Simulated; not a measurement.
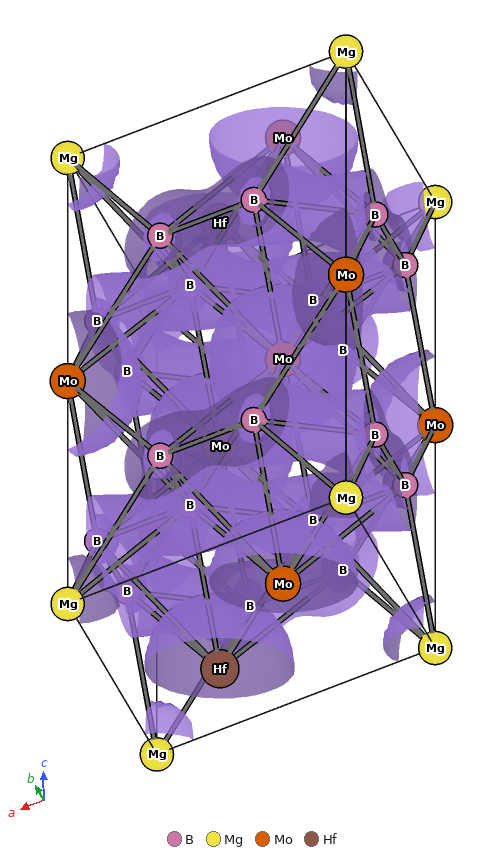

Figure. HfMgB12Mo4. Isosurface of the valence electron density at 0.6 e/Å³ (purple), seen at an oblique angle. Sticks mark near contacts.

Space group P3m1 (the run itself found P1); a generated structure, not necessarily the stable one; computed without spin polarisation.

Computed with DFT PBE, scalar-relativistic, plane waves, PAW.

The density is the valence pseudo-density of a PAW calculation; it isn't the true density close to the nuclei.

```
CELL_PARAMETERS angstrom
4.57788 -2.64290 -0.00003
-4.57787 -2.64286 -0.00006
-0.00002 -0.00012 -6.71993
ATOMIC_POSITIONS crystal
B 0.66748 0.66834 0.25264
B 0.66769 0.66821 0.74598
B 0.00096 0.33254 0.25262
B 0.00064 0.33231 0.74595
B 0.33170 0.99907 0.25266
B 0.33181 0.99939 0.74595
B 0.00096 0.66832 0.25265
B 0.00063 0.66821 0.74594
B 0.33172 0.33256 0.25266
B 0.33180 0.33231 0.74596
B 0.66746 0.99906 0.25264
B 0.66770 0.99937 0.74594
Mg 0.00000 0.00000 0.99922
Mo 0.99985 0.99992 0.49901
Mo 0.33342 0.66656 0.50092
Mo 0.33314 0.66659 0.99838
Mo 0.66676 0.33324 0.49867
Hf 0.66664 0.33331 0.99942
```

Q: What does this surface tell about the bonding?

A: At this value the density is joined into sheets; it holds about 65 % of the electrons treated as valence (semicore included). It bridges the shortest B–B (1.75 Å) contacts, where the density stays above the isovalue. It is pinched off along the shortest B–Mo (2.41 Å), Mg–B (2.44 Å) and Hf–B (2.45 Å) contacts. On the grid the lowest density along these lines, outside the cores, is 0.81 e/Å³ (B–B, 1.75 Å), 0.41 e/Å³ (B–Mo, 2.41 Å), 0.18 e/Å³ (Mg–B, 2.44 Å) and 0.36 e/Å³ (Hf–B, 2.45 Å).

The PBE single point behind this (18 atoms in its input) took 57 s of wall time on 4 threads of AMD EPYC 7B13 (Zen 3), with a peak memory of 1.4 GiB. Launch command: `dft run input.yaml --threads 4 --pin off --max-ram 9216MiB --backend cpu --events-out ev --progress --plain --runs-dir out`. The host was shared, and the program was a development build.
